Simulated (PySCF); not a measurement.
# C₄H₄BFO: core binding energies at several levels of theory, part 3 of 4

PySCF 2.14.0. Atoms count from 0. The steps go on from the part before.

## 7. Core-electron binding energies: HF, X2C

What the job is given:

```
{"job": {"kind": "xps", "xc": "HF"}, "charge": 0, "multiplicity": 1}
F      2.937019     1.394848    -0.409825
B      2.200038     0.312611    -0.212736
C      0.688692     0.429371    -0.014660
C     -0.272234    -0.534136     0.214293
C     -1.516268     0.134698     0.335604
C     -1.227508     1.464527     0.171017
O      0.074032     1.651024    -0.035996
H      2.750319    -0.764371    -0.192446
H     -0.085330    -1.604264     0.284643
H     -2.496490    -0.298997     0.518631
H     -1.849032     2.357728     0.178634
```

With the program's defaults for keys left out, this is: delta-SCF UKS HF, pcX-2 on the ionised atom, pcseg-1 elsewhere, spin-free X2C.

Output:

```text
ground state, core basis on atom 0 (F), 149 functions
  cycle   1  E = -352.87412169  |g| = 6.61e-01
  cycle   2  E = -352.97079533  |g| = 3.59e-01
  cycle   3  E = -352.99201759  |g| = 8.24e-02
  cycle   4  E = -352.99385869  |g| = 1.93e-02
  cycle   5  E = -352.99397749  |g| = 7.48e-03
  cycle   6  E = -352.99399442  |g| = 1.98e-03
  cycle   7  E = -352.99399764  |g| = 9.51e-04
  cycle   8  E = -352.99399837  |g| = 3.72e-04
  E(ground) = -352.99399837 Eh
hole in F 1s of atom 0
  cycle   1  E = -326.67765198  |g| = 2.56e+00
  cycle   2  E = -327.35668278  |g| = 1.14e+00
  cycle   3  E = -327.56557396  |g| = 7.98e-02
  cycle   4  E = -327.56756138  |g| = 2.31e-02
  cycle   5  E = -327.56790295  |g| = 1.30e-02
  cycle   6  E = -327.56806449  |g| = 4.48e-03
  cycle   7  E = -327.56809491  |g| = 1.50e-03
  cycle   8  E = -327.56809919  |g| = 7.62e-04
  cycle   9  E = -327.56810115  |g| = 4.92e-04
  E(ion) = -327.56810115 Eh   <S^2> = 0.7606   hole on atom = 1.000   binding energy = 691.874 eV
ground state, core basis on atom 1 (B), 149 functions
  cycle   1  E = -352.93689245  |g| = 5.80e-02
  cycle   2  E = -352.93721671  |g| = 3.56e-02
  cycle   3  E = -352.93740307  |g| = 2.31e-03
  cycle   4  E = -352.93740468  |g| = 5.85e-04
  cycle   5  E = -352.93740481  |g| = 3.05e-04
  E(ground) = -352.93740481 Eh
hole in B 1s of atom 1
  cycle   1  E = -345.27735254  |g| = 1.15e+00
  cycle   2  E = -345.45302368  |g| = 6.90e-01
  cycle   3  E = -345.65701267  |g| = 1.97e-01
  cycle   4  E = -345.67792983  |g| = 3.97e-02
  cycle   5  E = -345.67995272  |g| = 2.25e-02
  cycle   6  E = -345.68169844  |g| = 2.03e-02
  cycle   7  E = -345.68299435  |g| = 2.03e-02
  cycle   8  E = -345.68311519  |g| = 2.04e-02
  cycle   9  E = -345.67679142  |g| = 2.08e-02
  cycle  10  E = -345.67576332  |g| = 1.99e-02
  cycle  11  E = -345.67554147  |g| = 1.18e-02
  cycle  12  E = -345.67548899  |g| = 7.77e-03
  cycle  13  E = -345.67555103  |g| = 2.64e-03
  cycle  14  E = -345.67556622  |g| = 1.55e-03
  cycle  15  E = -345.67557316  |g| = 1.95e-03
  cycle  16  E = -345.67558102  |g| = 1.04e-03
  cycle  17  E = -345.67558575  |g| = 8.90e-04
  cycle  18  E = -345.67558451  |g| = 5.02e-04
  cycle  19  E = -345.67558388  |g| = 2.75e-04
  E(ion) = -345.67558388 Eh   <S^2> = 0.9202   hole on atom = 1.000   binding energy = 197.604 eV
ground state, core basis on atom 2 (C), 149 functions
  cycle   1  E = -352.94508984  |g| = 3.47e-02
  cycle   2  E = -352.94526051  |g| = 9.52e-03
  cycle   3  E = -352.94527801  |g| = 4.61e-03
  cycle   4  E = -352.94528274  |g| = 6.86e-04
  cycle   5  E = -352.94528297  |g| = 2.50e-04
  E(ground) = -352.94528297 Eh
hole in C 1s of atom 2
  cycle   1  E = -341.66740249  |g| = 1.50e+00
  cycle   2  E = -341.93225988  |g| = 9.51e-01
  cycle   3  E = -342.23200244  |g| = 1.45e-01
  cycle   4  E = -342.24224404  |g| = 4.16e-02
  cycle   5  E = -342.24354190  |g| = 2.10e-02
  cycle   6  E = -342.24434235  |g| = 1.24e-02
  cycle   7  E = -342.24477534  |g| = 7.68e-03
  cycle   8  E = -342.24497426  |g| = 5.71e-03
  cycle   9  E = -342.24512159  |g| = 4.23e-03
  cycle  10  E = -342.24525884  |g| = 2.81e-03
  cycle  11  E = -342.24532442  |g| = 1.76e-03
  cycle  12  E = -342.24534697  |g| = 9.76e-04
  cycle  13  E = -342.24535303  |g| = 4.06e-04
  E(ion) = -342.24535303 Eh   <S^2> = 0.8458   hole on atom = 1.000   binding energy = 291.160 eV
ground state, core basis on atom 3 (C), 149 functions
  cycle   1  E = -352.94242015  |g| = 2.97e-02
  cycle   2  E = -352.94253264  |g| = 8.94e-03
  cycle   3  E = -352.94254830  |g| = 5.00e-03
  cycle   4  E = -352.94255408  |g| = 6.50e-04
  cycle   5  E = -352.94255423  |g| = 3.04e-04
  E(ground) = -352.94255423 Eh
hole in C 1s of atom 3
  cycle   1  E = -341.67788002  |g| = 1.50e+00
  cycle   2  E = -341.95517110  |g| = 9.20e-01
  cycle   3  E = -342.23848688  |g| = 1.54e-01
  cycle   4  E = -342.24897727  |g| = 5.66e-02
  cycle   5  E = -342.25082799  |g| = 2.33e-02
  cycle   6  E = -342.25199766  |g| = 1.62e-02
  cycle   7  E = -342.25302711  |g| = 1.25e-02
  cycle   8  E = -342.25382302  |g| = 1.10e-02
  cycle   9  E = -342.25481581  |g| = 9.44e-03
  cycle  10  E = -342.25620346  |g| = 6.67e-03
  cycle  11  E = -342.25658993  |g| = 3.73e-03
  cycle  12  E = -342.25661858  |g| = 2.74e-03
  cycle  13  E = -342.25668076  |g| = 1.81e-03
  cycle  14  E = -342.25669906  |g| = 1.23e-03
  cycle  15  E = -342.25671028  |g| = 8.38e-04
  cycle  16  E = -342.25671475  |g| = 6.22e-04
  cycle  17  E = -342.25671731  |g| = 3.82e-04
  E(ion) = -342.25671731 Eh   <S^2> = 1.0809   hole on atom = 1.000   binding energy = 290.776 eV
ground state, core basis on atom 4 (C), 149 functions
  cycle   1  E = -352.94291689  |g| = 2.86e-02
  cycle   2  E = -352.94302011  |g| = 5.92e-03
  cycle   3  E = -352.94302981  |g| = 3.08e-03
  cycle   4  E = -352.94303234  |g| = 5.79e-04
  cycle   5  E = -352.94303255  |g| = 2.70e-04
  E(ground) = -352.94303255 Eh
hole in C 1s of atom 4
  cycle   1  E = -341.69391312  |g| = 1.50e+00
  cycle   2  E = -341.99368681  |g| = 8.78e-01
  cycle   3  E = -342.25012794  |g| = 1.51e-01
  cycle   4  E = -342.25954297  |g| = 5.56e-02
  cycle   5  E = -342.26118924  |g| = 2.06e-02
  cycle   6  E = -342.26196378  |g| = 1.32e-02
  cycle   7  E = -342.26253038  |g| = 8.85e-03
  cycle   8  E = -342.26289267  |g| = 6.76e-03
  cycle   9  E = -342.26319385  |g| = 5.32e-03
  cycle  10  E = -342.26344390  |g| = 4.37e-03
  cycle  11  E = -342.26362690  |g| = 3.83e-03
  cycle  12  E = -342.26379745  |g| = 3.32e-03
  cycle  13  E = -342.26396638  |g| = 2.74e-03
  cycle  14  E = -342.26408244  |g| = 1.98e-03
  cycle  15  E = -342.26414117  |g| = 1.14e-03
  cycle  16  E = -342.26415209  |g| = 7.39e-04
  cycle  17  E = -342.26415603  |g| = 3.24e-04
  E(ion) = -342.26415603 Eh   <S^2> = 0.9541   hole on atom = 1.000   binding energy = 290.587 eV
ground state, core basis on atom 5 (C), 149 functions
  cycle   1  E = -352.94497156  |g| = 3.13e-02
  cycle   2  E = -352.94509039  |g| = 8.14e-03
  cycle   3  E = -352.94510381  |g| = 4.01e-03
  cycle   4  E = -352.94510766  |g| = 5.16e-04
  cycle   5  E = -352.94510776  |g| = 2.92e-04
  E(ground) = -352.94510776 Eh
hole in C 1s of atom 5
  cycle   1  E = -341.62544728  |g| = 1.50e+00
  cycle   2  E = -341.87170299  |g| = 9.91e-01
  cycle   3  E = -342.19661517  |g| = 1.45e-01
  cycle   4  E = -342.20833907  |g| = 4.66e-02
  cycle   5  E = -342.21028157  |g| = 2.60e-02
  cycle   6  E = -342.21184403  |g| = 1.76e-02
  cycle   7  E = -342.21294307  |g| = 1.35e-02
  cycle   8  E = -342.21366814  |g| = 1.22e-02
  cycle   9  E = -342.21469105  |g| = 1.08e-02
  cycle  10  E = -342.21624581  |g| = 8.23e-03
  cycle  11  E = -342.21722692  |g| = 4.68e-03
  cycle  12  E = -342.21722387  |g| = 3.70e-03
  cycle  13  E = -342.21736274  |g| = 1.63e-03
  cycle  14  E = -342.21736441  |g| = 1.10e-03
  cycle  15  E = -342.21737259  |g| = 4.49e-04
  E(ion) = -342.21737259 Eh   <S^2> = 1.1542   hole on atom = 1.000   binding energy = 291.917 eV
ground state, core basis on atom 6 (O), 149 functions
  cycle   1  E = -352.97277924  |g| = 3.87e-02
  cycle   2  E = -352.97291590  |g| = 1.14e-02
  cycle   3  E = -352.97293553  |g| = 6.68e-03
  cycle   4  E = -352.97294389  |g| = 6.45e-04
  cycle   5  E = -352.97294407  |g| = 3.28e-04
  E(ground) = -352.97294407 Eh
hole in O 1s of atom 6
  cycle   1  E = -332.32086742  |g| = 2.21e+00
  cycle   2  E = -332.79419642  |g| = 1.24e+00
  cycle   3  E = -333.14097883  |g| = 1.37e-01
  cycle   4  E = -333.14753648  |g| = 4.55e-02
  cycle   5  E = -333.14861821  |g| = 1.60e-02
  cycle   6  E = -333.14891394  |g| = 6.54e-03
  cycle   7  E = -333.14897242  |g| = 2.54e-03
  cycle   8  E = -333.14898454  |g| = 1.40e-03
  cycle   9  E = -333.14899127  |g| = 1.09e-03
  cycle  10  E = -333.14899650  |g| = 9.26e-04
  cycle  11  E = -333.14900340  |g| = 6.84e-04
  cycle  12  E = -333.14900982  |g| = 2.82e-04
  E(ion) = -333.14900982 Eh   <S^2> = 0.7729   hole on atom = 1.000   binding energy = 539.437 eV
```

It took 40 s on 1 thread of Arm Neoverse V1, shared host; peak memory 0.56 GiB.

The holes in one table. −ε is the ground-state orbital energy:

```tsv
hole	stands for	environment	ΔSCF (eV)	−ε (eV)	⟨S²⟩
F1s on F0	F0	fluorine bonded to B	691.87	716.1	0.761
B1s on B1	B1	boron bonded to C, F, H	197.60 (doubtful)	208.4	0.920
C1s on C2	C2	substituted aromatic carbon next to the ring oxygen	291.16	306.9	0.846
C1s on C3	C3	aromatic CH	290.78 (doubtful)	306.5	1.081
C1s on C4	C4	aromatic CH	290.59 (doubtful)	306.1	0.954
C1s on C5	C5	aromatic CH next to the ring oxygen	291.92 (doubtful)	308.0	1.154
O1s on O6	O6	aromatic ring oxygen	539.44	562.0	0.773
```

Doubtful: the ion did not converge, its hole moved, or its ⟨S²⟩ is well above 0.75.

## 8. Core holes by ΔSCF: SCAN, X2C

Settings changed since step 7:

```diff
@@ -1,2 +1,2 @@
-{"job": {"kind": "xps", "xc": "HF"}, "charge": 0, "multiplicity": 1}
+{"job": {"kind": "xps", "basis": "pcX-1"}, "charge": 0, "multiplicity": 1}
 F      2.937019     1.394848    -0.409825
```

Method: delta-SCF UKS SCAN, pcX-1 on the ionised atom, pcseg-1 elsewhere, spin-free X2C.

Output:

```text
ground state, core basis on atom 0 (F), 128 functions
  cycle   1  E = -354.70018757  |g| = 6.33e-01
  cycle   2  E = -354.57527367  |g| = 1.10e+00
  cycle   3  E = -354.76524126  |g| = 1.38e-01
  cycle   4  E = -354.76861403  |g| = 6.35e-02
  cycle   5  E = -354.76946718  |g| = 2.90e-02
  cycle   6  E = -354.76965900  |g| = 1.01e-02
  cycle   7  E = -354.76967684  |g| = 3.10e-03
  cycle   8  E = -354.76968142  |g| = 1.24e-03
  cycle   9  E = -354.76968000  |g| = 2.59e-04
  E(ground) = -354.77935781 Eh
hole in F 1s of atom 0
  cycle   1  E = -328.41999841  |g| = 2.57e+00
  cycle   2  E = -328.11072166  |g| = 2.14e+00
  cycle   3  E = -329.04652230  |g| = 6.41e-01
  cycle   4  E = -329.04640949  |g| = 6.24e-01
  cycle   5  E = -329.29513003  |g| = 9.90e-02
  cycle   6  E = -329.29722577  |g| = 8.74e-02
  cycle   7  E = -329.30128331  |g| = 2.69e-02
  cycle   8  E = -329.30158756  |g| = 9.05e-03
  cycle   9  E = -329.30163260  |g| = 2.54e-03
  cycle  10  E = -329.30163821  |g| = 4.71e-04
  E(ion) = -329.31716308 Eh   <S^2> = 0.7560   hole on atom = 1.000   binding energy = 692.862 eV
ground state, core basis on atom 1 (B), 128 functions
  cycle   1  E = -354.77267403  |g| = 3.33e-02
  cycle   2  E = -354.77244968  |g| = 4.61e-02
  cycle   3  E = -354.77278029  |g| = 8.91e-03
  cycle   4  E = -354.77279043  |g| = 4.11e-03
  cycle   5  E = -354.77279435  |g| = 1.04e-03
  cycle   6  E = -354.77279574  |g| = 3.27e-04
  E(ground) = -354.77965993 Eh
hole in B 1s of atom 1
  cycle   1  E = -347.12079627  |g| = 1.16e+00
  cycle   2  E = -345.55357917  |g| = 1.85e+00
  cycle   3  E = -347.21628870  |g| = 6.79e-01
  cycle   4  E = -347.44198915  |g| = 3.94e-01
  cycle   5  E = -347.52237819  |g| = 1.61e-01
  cycle   6  E = -347.53225164  |g| = 5.10e-02
  cycle   7  E = -347.53335559  |g| = 3.11e-02
  cycle   8  E = -347.53404506  |g| = 2.10e-02
  cycle   9  E = -347.53455783  |g| = 1.25e-02
  cycle  10  E = -347.53476904  |g| = 8.48e-03
  cycle  11  E = -347.53488149  |g| = 5.32e-03
  cycle  12  E = -347.53489776  |g| = 3.67e-03
  cycle  13  E = -347.53490584  |g| = 8.64e-04
  cycle  14  E = -347.53490735  |g| = 7.33e-04
  cycle  15  E = -347.53490750  |g| = 5.60e-04
  cycle  16  E = -347.53490965  |g| = 3.03e-04
  E(ion) = -347.54361680 Eh   <S^2> = 0.9822   hole on atom = 1.000   binding energy = 196.903 eV
ground state, core basis on atom 2 (C), 128 functions
  cycle   1  E = -354.77248889  |g| = 3.18e-02
  cycle   2  E = -354.77224852  |g| = 4.28e-02
  cycle   3  E = -354.77264108  |g| = 1.05e-02
  cycle   4  E = -354.77266249  |g| = 6.08e-03
  cycle   5  E = -354.77267242  |g| = 1.40e-03
  cycle   6  E = -354.77267360  |g| = 4.48e-04
  E(ground) = -354.77998845 Eh
hole in C 1s of atom 2
  cycle   1  E = -343.48776615  |g| = 1.52e+00
  cycle   2  E = -342.17700595  |g| = 2.21e+00
  cycle   3  E = -343.89950875  |g| = 5.75e-01
  cycle   4  E = -343.96762321  |g| = 4.18e-01
  cycle   5  E = -344.05721632  |g| = 1.11e-01
  cycle   6  E = -344.06164283  |g| = 5.96e-02
  cycle   7  E = -344.06328603  |g| = 1.92e-02
  cycle   8  E = -344.06343473  |g| = 6.36e-03
  cycle   9  E = -344.06347323  |g| = 2.91e-03
  cycle  10  E = -344.06349333  |g| = 2.77e-03
  cycle  11  E = -344.06350615  |g| = 1.70e-03
  cycle  12  E = -344.06352078  |g| = 8.65e-04
  cycle  13  E = -344.06352415  |g| = 3.54e-04
  E(ion) = -344.06890065 Eh   <S^2> = 0.7819   hole on atom = 1.000   binding energy = 291.464 eV
ground state, core basis on atom 3 (C), 128 functions
  cycle   1  E = -354.77351469  |g| = 4.89e-02
  cycle   2  E = -354.77194061  |g| = 9.02e-02
  cycle   3  E = -354.77398795  |g| = 1.60e-02
  cycle   4  E = -354.77404735  |g| = 6.92e-03
  cycle   5  E = -354.77405484  |g| = 2.06e-03
  cycle   6  E = -354.77405633  |g| = 7.53e-04
  cycle   7  E = -354.77405866  |g| = 2.43e-04
  E(ground) = -354.78104145 Eh
hole in C 1s of atom 3
  cycle   1  E = -343.50668659  |g| = 1.51e+00
  cycle   2  E = -342.58600916  |g| = 1.97e+00
  cycle   3  E = -343.90167416  |g| = 6.30e-01
  cycle   4  E = -343.98867098  |g| = 4.63e-01
  cycle   5  E = -344.07808705  |g| = 1.03e-01
  cycle   6  E = -344.08180926  |g| = 3.99e-02
  cycle   7  E = -344.08248788  |g| = 1.45e-02
  cycle   8  E = -344.08259656  |g| = 7.51e-03
  cycle   9  E = -344.08264325  |g| = 4.97e-03
  cycle  10  E = -344.08267181  |g| = 2.96e-03
  cycle  11  E = -344.08269522  |g| = 1.47e-03
  cycle  12  E = -344.08270121  |g| = 1.15e-03
  cycle  13  E = -344.08270346  |g| = 6.66e-04
  cycle  14  E = -344.08270510  |g| = 2.06e-04
  E(ion) = -344.08883924 Eh   <S^2> = 0.7903   hole on atom = 1.000   binding energy = 290.950 eV
ground state, core basis on atom 4 (C), 128 functions
  cycle   1  E = -354.77391225  |g| = 4.54e-02
  cycle   2  E = -354.77311812  |g| = 7.08e-02
  cycle   3  E = -354.77436154  |g| = 6.96e-03
  cycle   4  E = -354.77435747  |g| = 8.20e-03
  cycle   5  E = -354.77437489  |g| = 9.56e-04
  cycle   6  E = -354.77437613  |g| = 4.88e-04
  E(ground) = -354.78113186 Eh
hole in C 1s of atom 4
  cycle   1  E = -343.51318145  |g| = 1.51e+00
  cycle   2  E = -342.60683523  |g| = 1.95e+00
  cycle   3  E = -343.87487534  |g| = 6.68e-01
  cycle   4  E = -343.98459379  |g| = 4.70e-01
  cycle   5  E = -344.08142512  |g| = 9.35e-02
  cycle   6  E = -344.08462485  |g| = 3.29e-02
  cycle   7  E = -344.08514593  |g| = 1.22e-02
  cycle   8  E = -344.08524056  |g| = 6.61e-03
  cycle   9  E = -344.08529969  |g| = 3.58e-03
  cycle  10  E = -344.08533892  |g| = 2.98e-03
  cycle  11  E = -344.08535322  |g| = 1.63e-03
  cycle  12  E = -344.08535769  |g| = 7.02e-04
  cycle  13  E = -344.08535877  |g| = 3.93e-04
  E(ion) = -344.09109329 Eh   <S^2> = 0.7880   hole on atom = 1.000   binding energy = 290.891 eV
ground state, core basis on atom 5 (C), 128 functions
  cycle   1  E = -354.77231499  |g| = 4.79e-02
  cycle   2  E = -354.77083793  |g| = 8.78e-02
  cycle   3  E = -354.77279013  |g| = 1.27e-02
  cycle   4  E = -354.77282188  |g| = 7.36e-03
  cycle   5  E = -354.77283204  |g| = 1.54e-03
  cycle   6  E = -354.77283334  |g| = 7.05e-04
  cycle   7  E = -354.77283343  |g| = 1.72e-04
  E(ground) = -354.77970601 Eh
hole in C 1s of atom 5
  cycle   1  E = -343.45653842  |g| = 1.51e+00
  cycle   2  E = -341.32211057  |g| = 2.54e+00
  cycle   3  E = -343.80143867  |g| = 6.96e-01
  cycle   4  E = -343.90754261  |g| = 5.45e-01
  cycle   5  E = -344.02775344  |g| = 1.53e-01
  cycle   6  E = -344.03344989  |g| = 9.23e-02
  cycle   7  E = -344.03769092  |g| = 2.11e-02
  cycle   8  E = -344.03791511  |g| = 1.19e-02
  cycle   9  E = -344.03800359  |g| = 4.81e-03
  cycle  10  E = -344.03805796  |g| = 3.67e-03
  cycle  11  E = -344.03809869  |g| = 2.67e-03
  cycle  12  E = -344.03812407  |g| = 1.44e-03
  cycle  13  E = -344.03813117  |g| = 9.68e-04
  cycle  14  E = -344.03813330  |g| = 5.64e-04
  cycle  15  E = -344.03813321  |g| = 3.26e-04
  E(ion) = -344.04383996 Eh   <S^2> = 0.8007   hole on atom = 1.000   binding energy = 292.138 eV
ground state, core basis on atom 6 (O), 128 functions
  cycle   1  E = -354.77483657  |g| = 3.82e-02
  cycle   2  E = -354.77390282  |g| = 6.53e-02
  cycle   3  E = -354.77507959  |g| = 1.19e-02
  cycle   4  E = -354.77510516  |g| = 7.51e-03
  cycle   5  E = -354.77511504  |g| = 1.60e-03
  cycle   6  E = -354.77511756  |g| = 5.26e-04
  cycle   7  E = -354.77511675  |g| = 1.44e-04
  E(ground) = -354.77983956 Eh
hole in O 1s of atom 6
  cycle   1  E = -334.09605387  |g| = 2.22e+00
  cycle   2  E = -333.09673004  |g| = 2.45e+00
  cycle   3  E = -334.58156079  |g| = 8.13e-01
  cycle   4  E = -334.69500182  |g| = 6.13e-01
  cycle   5  E = -334.91391837  |g| = 8.52e-02
  cycle   6  E = -334.91691060  |g| = 2.82e-02
  cycle   7  E = -334.91707047  |g| = 2.06e-02
  cycle   8  E = -334.91727950  |g| = 6.11e-03
  cycle   9  E = -334.91729708  |g| = 2.66e-03
  cycle  10  E = -334.91730223  |g| = 1.03e-03
  cycle  11  E = -334.91730337  |g| = 6.14e-04
  cycle  12  E = -334.91730318  |g| = 3.47e-04
  E(ion) = -334.92329206 Eh   <S^2> = 0.7626   hole on atom = 1.000   binding energy = 540.324 eV
```

Wall time 41 s (1 thread of Arm Neoverse V1, shared host); peak memory 0.56 GiB.

Binding energies by hole, beside the orbital energy of the ground state; the difference holds orbital relaxation and, for a density functional, its self-interaction error:

```tsv
hole	stands for	environment	ΔSCF (eV)	−ε (eV)	⟨S²⟩
F1s on F0	F0	fluorine bonded to B	692.86	666.5	0.756
B1s on B1	B1	boron bonded to C, F, H	196.90 (doubtful)	181.3	0.982
C1s on C2	C2	substituted aromatic carbon next to the ring oxygen	291.46	274.7	0.782
C1s on C3	C3	aromatic CH	290.95	274.2	0.790
C1s on C4	C4	aromatic CH	290.89	274.1	0.788
C1s on C5	C5	aromatic CH next to the ring oxygen	292.14	275.6	0.801
O1s on O6	O6	aromatic ring oxygen	540.32	518.7	0.763
```

Doubtful: the ion did not converge, its hole moved, or its ⟨S²⟩ is well above 0.75.

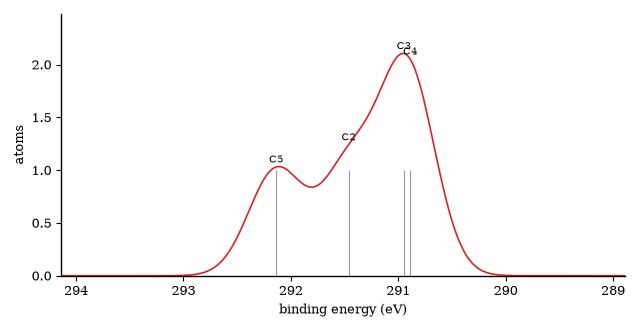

The C1s photoelectron lines, weighted by the number of atoms. Lines are broadened to a width of 0.60 eV (Gaussian).

(Continued in part 4 of 4.)
